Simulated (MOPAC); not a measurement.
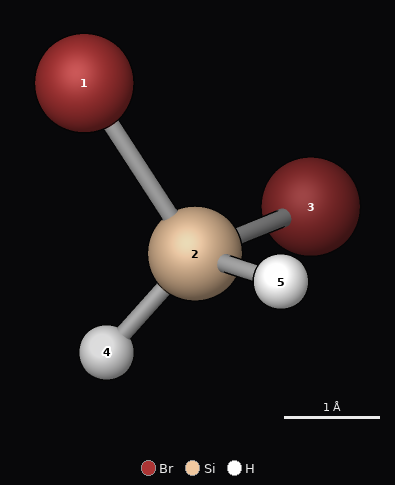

The starting structure (ball-and-stick view, seen at a tilt; atoms are numbered from 1 in the order of the input).

# SiH2Br2: geometry relaxation (part 1 of 2)

- system: SiH2Br2, SMILES Br[SiH2]Br
- method: PM6-DH2X, closed shell, dispersion DH2X, COSMO solvent methanol (MOPAC 23.2.5)

The geometry comes from this level: GFN2-xTB.

## Input file (input.mop)
```
PM6-DH2X BFGS EPS=32.6 GNORM=0.05 CYCLES=200 AUX(PRECISION=6) T=10M THREADS=1
Br2H2Si

Br    -1.663770    -1.214460     0.350360
Si     0.197040    -0.058930     0.068740
Br    -0.308270     1.790760    -1.031590
H      1.086580    -0.839900    -0.761990
H      0.688420     0.322530     1.374480
```

Run as:
```bash
mopac input.mop
```

## Output
```
MOPAC v23.2.5
PM6-DH2X CALCULATION RESULTS

 *  PM6-DH2X   - CORRECT DISPERSION, HALOGEN AND HYDROGEN BOND TERMS USING PM6-DH2X
 *  EPS=32.6   - USE COSMO IMPLICIT SOLVATION MODEL
 *  BFGS       - USE THE BFGS GEOMETRY OPTIMIZER
 *  THREADS=1  - MULTI-THREADING NOT USED
 *  CYCLES=    - DO A MAXIMUM OF 200 STEPS
 *  GNORM      - EXIT WHEN GRADIENT NORM DROPS BELOW 0.050
 *  AUX        - OUTPUT AUXILIARY INFORMATION
PM6-DH2X BFGS EPS=32.6 GNORM=0.05 CYCLES=200 AUX(PRECISION=6) T=10M THREADS=1
 Br2H2Si

   ATOM   CHEMICAL          X               Y               Z
  NUMBER   SYMBOL      (ANGSTROMS)     (ANGSTROMS)     (ANGSTROMS)

     1      Br         -1.66377000  *  -1.21446000  *   0.35036000  *
     2      Si          0.19704000  *  -0.05893000  *   0.06874000  *
     3      Br         -0.30827000  *   1.79076000  *  -1.03159000  *
     4       H          1.08658000  *  -0.83990000  *  -0.76199000  *
     5       H          0.68842000  *   0.32253000  *   1.37448000  *

          CARTESIAN COORDINATES

    NO.       ATOM           X           Y           Z

     1        Br         -1.6638     -1.2145      0.3504
     2        Si          0.1970     -0.0589      0.0687
     3        Br         -0.3083      1.7908     -1.0316
     4         H          1.0866     -0.8399     -0.7620
     5         H          0.6884      0.3225      1.3745

           Empirical Formula: H2 Br2 Si  =     5 atoms

      MOLECULAR POINT GROUP   :   C2v

      RHF CALCULATION, NO. OF DOUBLY OCCUPIED LEVELS = 10

          Geometry optimization using BFGS

          *********************************************
          *                                           *
          *                 WARNING                   *
          *                                           *
          *********************************************

          Dispersion parameters missing for Silicon

          *********************************************
          *                                           *
          *              END OF WARNING               *
          *                                           *
          *********************************************

 CYCLE:     1 TIME:   0.008 TIME LEFT: 10.00M  GRAD.:     8.439 HEAT: -47.59454
 CYCLE:     2 TIME:   0.004 TIME LEFT: 10.00M  GRAD.:     4.149 HEAT: -47.72377
 CYCLE:     3 TIME:   0.004 TIME LEFT: 10.00M  GRAD.:     2.712 HEAT: -47.75312
 CYCLE:     4 TIME:   0.004 TIME LEFT: 10.00M  GRAD.:     0.746 HEAT: -47.77081
 CYCLE:     5 TIME:   0.004 TIME LEFT: 10.00M  GRAD.:     0.531 HEAT: -47.77448
 CYCLE:     6 TIME:   0.000 TIME LEFT: 10.00M  GRAD.:     0.333 HEAT: -47.77605
 CYCLE:     7 TIME:   0.004 TIME LEFT: 10.00M  GRAD.:     0.267 HEAT: -47.77625
 CYCLE:     8 TIME:   0.004 TIME LEFT: 10.00M  GRAD.:     0.247 HEAT: -47.77856
 CYCLE:     9 TIME:   0.004 TIME LEFT: 10.00M  GRAD.:     0.245 HEAT: -47.77897
 CYCLE:    10 TIME:   0.004 TIME LEFT: 10.00M  GRAD.:     0.247 HEAT: -47.77906
 CYCLE:    11 TIME:   0.012 TIME LEFT: 10.00M  GRAD.:     0.252 HEAT: -47.77911
 CYCLE:    12 TIME:   0.008 TIME LEFT: 10.00M  GRAD.:     0.253 HEAT: -47.77927
 CYCLE:    13 TIME:   0.004 TIME LEFT: 10.00M  GRAD.:     0.228 HEAT: -47.77947
 CYCLE:    14 TIME:   0.016 TIME LEFT: 10.00M  GRAD.:     0.228 HEAT: -47.77948
 CYCLE:    15 TIME:   0.004 TIME LEFT: 10.00M  GRAD.:     0.184 HEAT: -47.77961

                    NO POINT LOWER IN ENERGY THAN THE STARTING POINT
                    COULD BE FOUND IN THE LINE MINIMIZATION
 CYCLE:    16 TIME:   0.012 TIME LEFT: 10.00M  GRAD.:     0.183 HEAT: -47.77961
 CYCLE:    17 TIME:   0.023 TIME LEFT: 10.00M  GRAD.:     0.183 HEAT: -47.77961

                    NO POINT LOWER IN ENERGY THAN THE STARTING POINT
                    COULD BE FOUND IN THE LINE MINIMIZATION
 CYCLE:    18 TIME:   0.012 TIME LEFT: 10.00M  GRAD.:     0.186 HEAT: -47.77961
 CYCLE:    19 TIME:   0.008 TIME LEFT: 10.00M  GRAD.:     0.210 HEAT: -47.77966

                    NO POINT LOWER IN ENERGY THAN THE STARTING POINT
                    COULD BE FOUND IN THE LINE MINIMIZATION
 CYCLE:    20 TIME:   0.016 TIME LEFT: 10.00M  GRAD.:     0.250 HEAT: -47.77966
 CYCLE:    21 TIME:   0.016 TIME LEFT: 10.00M  GRAD.:     0.212 HEAT: -47.77966

                    NO POINT LOWER IN ENERGY THAN THE STARTING POINT
                    COULD BE FOUND IN THE LINE MINIMIZATION
 CYCLE:    22 TIME:   0.016 TIME LEFT: 10.00M  GRAD.:     0.212 HEAT: -47.77966
 CYCLE:    23 TIME:   0.020 TIME LEFT: 10.00M  GRAD.:     0.211 HEAT: -47.77966
 CYCLE:    24 TIME:   0.012 TIME LEFT: 10.00M  GRAD.:     0.211 HEAT: -47.77966
 CYCLE:    25 TIME:   0.016 TIME LEFT: 10.00M  GRAD.:     0.210 HEAT: -47.77966
 CYCLE:    26 TIME:   0.012 TIME LEFT: 10.00M  GRAD.:     0.208 HEAT: -47.77966

                    NO POINT LOWER IN ENERGY THAN THE STARTING POINT
                    COULD BE FOUND IN THE LINE MINIMIZATION
 CYCLE:    27 TIME:   0.016 TIME LEFT: 10.00M  GRAD.:     0.208 HEAT: -47.77966
 CYCLE:    28 TIME:   0.020 TIME LEFT: 10.00M  GRAD.:     0.207 HEAT: -47.77966
 CYCLE:    29 TIME:   0.008 TIME LEFT: 10.00M  GRAD.:     0.204 HEAT: -47.77966

                    NO POINT LOWER IN ENERGY THAN THE STARTING POINT
                    COULD BE FOUND IN THE LINE MINIMIZATION
 CYCLE:    30 TIME:   0.012 TIME LEFT:  9.99M  GRAD.:     0.205 HEAT: -47.77966
 CYCLE:    31 TIME:   0.016 TIME LEFT:  9.99M  GRAD.:     0.203 HEAT: -47.77966

                    NO POINT LOWER IN ENERGY THAN THE STARTING POINT
                    COULD BE FOUND IN THE LINE MINIMIZATION
 CYCLE:    32 TIME:   0.016 TIME LEFT:  9.99M  GRAD.:     0.204 HEAT: -47.77966
 CYCLE:    33 TIME:   0.016 TIME LEFT:  9.99M  GRAD.:     0.203 HEAT: -47.77966

                    NO POINT LOWER IN ENERGY THAN THE STARTING POINT
                    COULD BE FOUND IN THE LINE MINIMIZATION
 CYCLE:    34 TIME:   0.008 TIME LEFT:  9.99M  GRAD.:     0.206 HEAT: -47.77966
 CYCLE:    35 TIME:   0.016 TIME LEFT:  9.99M  GRAD.:     0.202 HEAT: -47.77966

                    NO POINT LOWER IN ENERGY THAN THE STARTING POINT
                    COULD BE FOUND IN THE LINE MINIMIZATION
 CYCLE:    36 TIME:   0.008 TIME LEFT:  9.99M  GRAD.:     0.206 HEAT: -47.77966
 CYCLE:    37 TIME:   0.016 TIME LEFT:  9.99M  GRAD.:     0.202 HEAT: -47.77966

                    NO POINT LOWER IN ENERGY THAN THE STARTING POINT
                    COULD BE FOUND IN THE LINE MINIMIZATION
 CYCLE:    38 TIME:   0.008 TIME LEFT:  9.99M  GRAD.:     0.206 HEAT: -47.77966
 CYCLE:    39 TIME:   0.020 TIME LEFT:  9.99M  GRAD.:     0.201 HEAT: -47.77966

                    NO POINT LOWER IN ENERGY THAN THE STARTING POINT
                    COULD BE FOUND IN THE LINE MINIMIZATION
 CYCLE:    40 TIME:   0.008 TIME LEFT:  9.99M  GRAD.:     0.205 HEAT: -47.77966
 CYCLE:    41 TIME:   0.016 TIME LEFT:  9.99M  GRAD.:     0.201 HEAT: -47.77966

                    NO POINT LOWER IN ENERGY THAN THE STARTING POINT
                    COULD BE FOUND IN THE LINE MINIMIZATION
 CYCLE:    42 TIME:   0.008 TIME LEFT:  9.99M  GRAD.:     0.205 HEAT: -47.77966
 CYCLE:    43 TIME:   0.016 TIME LEFT:  9.99M  GRAD.:     0.200 HEAT: -47.77966

                    NO POINT LOWER IN ENERGY THAN THE STARTING POINT
                    COULD BE FOUND IN THE LINE MINIMIZATION
 CYCLE:    44 TIME:   0.008 TIME LEFT:  9.99M  GRAD.:     0.205 HEAT: -47.77966
 CYCLE:    45 TIME:   0.016 TIME LEFT:  9.99M  GRAD.:     0.200 HEAT: -47.77966

                    NO POINT LOWER IN ENERGY THAN THE STARTING POINT
                    COULD BE FOUND IN THE LINE MINIMIZATION
 CYCLE:    46 TIME:   0.012 TIME LEFT:  9.99M  GRAD.:     0.205 HEAT: -47.77966
 CYCLE:    47 TIME:   0.012 TIME LEFT:  9.99M  GRAD.:     0.200 HEAT: -47.77966

                    NO POINT LOWER IN ENERGY THAN THE STARTING POINT
                    COULD BE FOUND IN THE LINE MINIMIZATION
 CYCLE:    48 TIME:   0.012 TIME LEFT:  9.99M  GRAD.:     0.204 HEAT: -47.77966

                    NO POINT LOWER IN ENERGY THAN THE STARTING POINT
                    COULD BE FOUND IN THE LINE MINIMIZATION

                    SINCE COS WAS JUST RESET,THE SEARCH IS BEING ENDED

 -------------------------------------------------------------------------------
 PM6-DH2X BFGS EPS=32.6 GNORM=0.05 CYCLES=200 AUX(PRECISION=6) T=10M THREADS=1
 Br2H2Si

     THE LINE MINIMIZATION FAILED TWICE IN A ROW.   TAKE CARE!
     SCF FIELD WAS ACHIEVED

                              PM6-DH2X CALCULATION

          FINAL HEAT OF FORMATION =        -47.77966 KCAL/MOL =    -199.91011 KJ/MOL
          VAN DER WAALS AREA      =        124.63 SQUARE ANGSTROMS

          DIELECTRIC ENERGY       =         -0.18279 EV
          COSMO AREA              =        124.63 SQUARE ANGSTROMS
          COSMO VOLUME            =        116.06 CUBIC ANGSTROMS

          GRADIENT NORM           =          0.19991          =       0.08940 PER ATOM
          IONIZATION POTENTIAL    =         10.552070 EV
          HOMO LUMO ENERGIES (EV) =        -10.552 -1.176
          NO. OF FILLED LEVELS    =         10
          MOLECULAR WEIGHT        =        189.9093         POINT GROUP:  C2v

          MOLECULAR DIMENSIONS (Angstroms)

            Atom       Atom       Distance
           Br     3   Br     1     3.70472
            H     5    H     4     2.44519
           Br     3    H     4     2.07549

          SCF CALCULATIONS        =        287

          WALL-CLOCK TIME         =      0.551 SECONDS
          COMPUTATION TIME        =      0.543 SECONDS

   ATOM   CHEMICAL          X               Y               Z
  NUMBER   SYMBOL      (ANGSTROMS)     (ANGSTROMS)     (ANGSTROMS)

     1      Br         -1.68317118  *  -1.25506054  *   0.38405332  *
     2      Si          0.16765921  *  -0.04182567  *   0.05568369  *
     3      Br         -0.26549417  *   1.84810057  *  -1.06009458  *
     4       H          1.10744759  *  -0.84167385  *  -0.74800785  *
     5       H          0.72292938  *   0.31325604  *   1.37267054  *

                             CARTESIAN COORDINATES

   1   Br       -1.683171185    -1.255060539     0.384053317
   2   Si        0.167659208    -0.041825672     0.055683691
   3   Br       -0.265494167     1.848100573    -1.060094577
   4    H        1.107447592    -0.841673849    -0.748007854
   5    H        0.722929381     0.313256041     1.372670540

           Empirical Formula: H2 Br2 Si  =     5 atoms

      MOLECULAR POINT GROUP   :   C2v

                  EIGENVALUES
 -28.43697 -28.31136 -19.17748 -13.07337 -12.72858 -12.36392 -11.20830 -10.99523
 -10.85864 -10.55207  -1.17561  -0.77426   0.59017   0.66707   0.91870   0.99747
   1.63232   3.98510   4.29106 112.56470 112.92580 112.94063 114.08798 114.09461
 114.52488 114.53772 115.32764 115.44723 115.68127

              NET ATOMIC CHARGES AND DIPOLE CONTRIBUTIONS

  ATOM NO.   TYPE          CHARGE      No. of ELECS.   s-Pop       p-Pop       d-Pop
    1         Br          -0.285861        7.2859     1.96131     5.32098     0.00358
    2         Si           0.497342        3.5027     1.19006     1.69338     0.61922
    3         Br          -0.286125        7.2861     1.96127     5.32127     0.00358
    4          H           0.039324        0.9607     0.96068
    5          H           0.035320        0.9647     0.96468
 DIPOLE           X         Y         Z       TOTAL
 POINT-CHG.     3.408    -1.022     1.154     3.741
 HYBRID        -1.384     0.419    -0.463     1.519
 SUM            2.024    -0.603     0.691     2.222

          ATOMIC ORBITAL ELECTRON POPULATIONS

     Atom    s        px        py        pz      x^2-y^2     xz        z^2       yz        xy
    1 Br   1.96131   1.63511   1.77595   1.90992   0.00084   0.00060   0.00048   0.00031   0.00135
    2 Si   1.19006   0.50769   0.49286   0.69284   0.07309   0.16539   0.11544   0.11672   0.14857
    3 Br   1.96127   1.89121   1.61058   1.81948   0.00086   0.00026   0.00047   0.00125   0.00073
    4  H   0.96068
    5  H   0.96468

 *                    *
 * JOB ENDED NORMALLY *
 *                    *

 TOTAL JOB TIME:             0.55 SECONDS

 == MOPAC DONE ==
```

## Trajectory as extended XYZ (Å, eV, eV/Å), 40 of the 48 frames kept, from step=0 to step=47
```
5
Properties=species:S:1:pos:R:3:forces:R:3 step=0 energy=-2.06389
Br   -1.6787   -1.2320    0.3701   -0.0763  -0.0994   0.0384
Si    0.1858   -0.0495    0.0594   -0.1980   0.1688  -0.1227
Br   -0.2967    1.8378   -1.0786    0.0670  -0.0463   0.0428
H     1.0984   -0.8503   -0.7706    0.0992   0.0027   0.0559
H     0.7011    0.3294    1.3845    0.1081  -0.0259  -0.0146
5
Properties=species:S:1:pos:R:3:forces:R:3 step=1 energy=-2.06950
Br   -1.6877   -1.2458    0.3871    0.0498   0.0125  -0.0109
Si    0.1798   -0.0411    0.0537   -0.0972  -0.0098   0.0086
Br   -0.2596    1.8427   -1.0750    0.0101  -0.0022   0.0080
H     1.1028   -0.8504   -0.7671    0.0008   0.0375   0.0854
H     0.7083    0.3250    1.3841    0.0365  -0.0381  -0.0912
5
Properties=species:S:1:pos:R:3:forces:R:3 step=2 energy=-2.07077
Br   -1.6846   -1.2472    0.3867    0.0261   0.0076  -0.0103
Si    0.1757   -0.0404    0.0534   -0.0435  -0.0166   0.0159
Br   -0.2474    1.8455   -1.0725   -0.0029   0.0074   0.0022
H     1.1037   -0.8485   -0.7614   -0.0027   0.0257   0.0620
H     0.7119    0.3194    1.3813    0.0230  -0.0241  -0.0698
5
Properties=species:S:1:pos:R:3:forces:R:3 step=4 energy=-2.07170
Br   -1.6815   -1.2494    0.3809   -0.0119  -0.0040  -0.0017
Si    0.1697   -0.0401    0.0538    0.0007  -0.0019   0.0040
Br   -0.2441    1.8521   -1.0634   -0.0084   0.0004   0.0018
H     1.1053   -0.8447   -0.7497    0.0099   0.0007   0.0030
H     0.7189    0.3100    1.3750    0.0098   0.0048  -0.0070
5
Properties=species:S:1:pos:R:3:forces:R:3 step=5 energy=-2.07177
Br   -1.6831   -1.2503    0.3790   -0.0051  -0.0040   0.0013
Si    0.1691   -0.0403    0.0543   -0.0040  -0.0042   0.0014
Br   -0.2532    1.8524   -1.0597   -0.0029  -0.0009  -0.0003
H     1.1062   -0.8442   -0.7481    0.0062   0.0038  -0.0024
H     0.7208    0.3101    1.3739    0.0058   0.0053   0.0000
5
Properties=species:S:1:pos:R:3:forces:R:3 step=6 energy=-2.07177
Br   -1.6843   -1.2512    0.3787    0.0012  -0.0031   0.0026
Si    0.1686   -0.0407    0.0545   -0.0047  -0.0020   0.0046
Br   -0.2590    1.8520   -1.0582   -0.0003  -0.0024  -0.0009
H     1.1068   -0.8437   -0.7475    0.0030   0.0045  -0.0043
H     0.7220    0.3108    1.3734    0.0009   0.0030  -0.0020
5
Properties=species:S:1:pos:R:3:forces:R:3 step=7 energy=-2.07187
Br   -1.6846   -1.2520    0.3795    0.0048  -0.0023   0.0026
Si    0.1683   -0.0410    0.0550   -0.0032  -0.0040   0.0009
Br   -0.2621    1.8510   -1.0582    0.0004  -0.0019  -0.0011
H     1.1073   -0.8432   -0.7475   -0.0015   0.0060  -0.0020
H     0.7226    0.3116    1.3731   -0.0004   0.0023  -0.0004
5
Properties=species:S:1:pos:R:3:forces:R:3 step=8 energy=-2.07189
Br   -1.6845   -1.2533    0.3819    0.0074  -0.0032   0.0031
Si    0.1678   -0.0418    0.0555   -0.0022   0.0014   0.0005
Br   -0.2661    1.8489   -1.0590    0.0003  -0.0012  -0.0008
H     1.1077   -0.8422   -0.7477   -0.0030   0.0029  -0.0009
H     0.7233    0.3130    1.3727   -0.0026   0.0001  -0.0019
5
Properties=species:S:1:pos:R:3:forces:R:3 step=10 energy=-2.07190
Br   -1.6843   -1.2538    0.3830    0.0078  -0.0034   0.0030
Si    0.1677   -0.0420    0.0557   -0.0016   0.0020  -0.0003
Br   -0.2672    1.8482   -1.0594    0.0001  -0.0009  -0.0007
H     1.1077   -0.8418   -0.7478   -0.0037   0.0023  -0.0003
H     0.7234    0.3134    1.3726   -0.0027   0.0000  -0.0018
5
Properties=species:S:1:pos:R:3:forces:R:3 step=11 energy=-2.07191
Br   -1.6843   -1.2524    0.3812    0.0040  -0.0014   0.0013
Si    0.1678   -0.0418    0.0555    0.0064   0.0023  -0.0026
Br   -0.2567    1.8501   -1.0598   -0.0057  -0.0002  -0.0006
H     1.1074   -0.8423   -0.7480   -0.0030  -0.0001   0.0014
H     0.7226    0.3120    1.3730   -0.0017  -0.0005   0.0004
```
